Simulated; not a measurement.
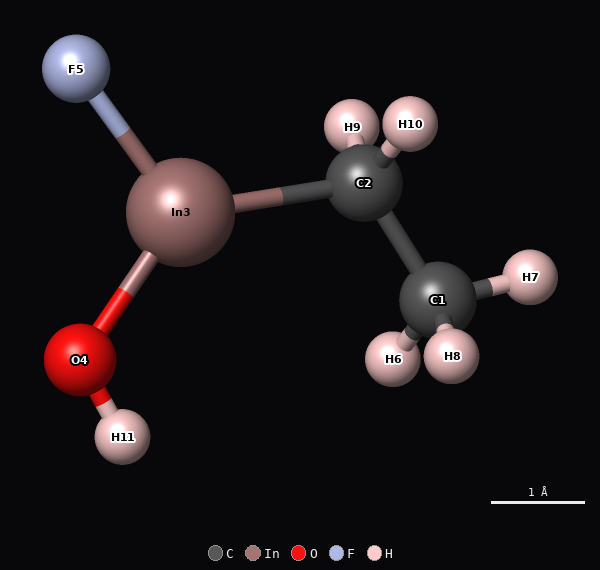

*The input geometry (ball-and-stick view, seen at a tilt; atoms are numbered from 1 in the order of the input). Sticks mark near contacts.*

Bond lengths as drawn: C–C 1.52 Å, C–H 1.09 Å, C–In 2.14 Å, F–In 1.95 Å, H–O 0.96 Å and In–O 1.98 Å.

## Run report: C₂H₆FInO, single-point calculation

- system: C₂H₆FInO, multiplicity 2
- method: UKS revPBE0/def2-mTZVP

The geometry comes from this level: PBE0-D4/def2-TZVP.

Input
```yaml
crystal:
  periodic: [false, false, false]
  atoms:
    - {symbol: C, position_ang: [0.872901, 1.163962, 0.579164]}
    - {symbol: C, position_ang: [-0.567459, 0.770135, 0.291857]}
    - {symbol: In, position_ang: [-0.830345, -1.173198, -0.574829]}
    - {symbol: O, position_ang: [0.383559, -2.640644, -1.105975]}
    - {symbol: F, position_ang: [-2.636477, -1.787746, -0.999816]}
    - {symbol: H, position_ang: [1.483185, 1.181205, -0.326659]}
    - {symbol: H, position_ang: [0.919695, 2.165316, 1.018308]}
    - {symbol: H, position_ang: [1.353375, 0.481133, 1.283552]}
    - {symbol: H, position_ang: [-1.047011, 1.464091, -0.402271]}
    - {symbol: H, position_ang: [-1.175857, 0.767635, 1.199184]}
    - {symbol: H, position_ang: [1.309834, -2.448889, -0.941916]}
basis:
  gaussian: {orbitals: def2-mTZVP, fitting: {mean_field: cc-pVTZ-jkfit}}
magnetization: {spin_polarized: true, initial_magnetization: 1}
hamiltonian: {xc: {name: revPBE0}}
output: {forces: true}
```

Launch command:
```bash
dft run in.yaml --threads 4 --pin off --events-out ev --progress --plain --max-ram 10444MiB
```

What the program printed
```
Error: a molecule whose nuclei and cores have a total charge of 56 cannot have a net charge of 0 together with 1 unpaired electrons
```

What the run reported

```json
{"quantity": "outcome", "value": "refused by the program"}
{"quantity": "hardware", "value": "4 threads of Arm Neoverse V2, 23 GiB of memory available, shared host"}
```

What went wrong

This input holds a deliberate fault: the charge and multiplicity don't fit the number of electrons. The program refused the input: “a molecule whose nuclei and cores have a total charge of 56 cannot have a net charge of 0 together with 1 unpaired electrons”

Run time: the run behind this (11 atoms in its input) lasted 0.05 s of wall time on 4 threads of Arm Neoverse V2. The machine was shared, so the time is rough. The program was a development build.
